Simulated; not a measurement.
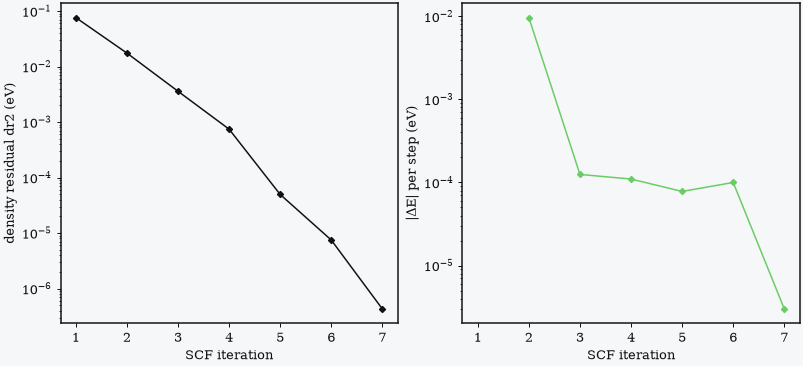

The plot shows the SCF iterations of a calculation: density residual dr2, step-to-step change of the Harris–Foulkes energy. The starting density is a sum of atomic densities corrected by a trained network.

- system: HfSnI₆ (R-3, 8 atoms in the cell)
- method: unnamed code, DFT, r2SCAN+rVV10, plane waves, PAW; cutoff 500 eV, 6×6×6 k-mesh, Fermi–Dirac smearing of 0.03 eV

**How did this run end?**

It did not finish: the time limit cut it off after 7 iterations. The residual is still falling at the last step (down to 4 × 10⁻⁷).

**Read the residual at the first and at the last step drawn.**

It starts near 0.08 and ends near 4 × 10⁻⁷ eV.

The r2SCAN+rVV10 single point behind this was stopped at its time limit after 3.3 min of wall time on 4 threads of Intel Xeon at 2.5 GHz (Skylake/Cascade Lake). Shared host; development build.
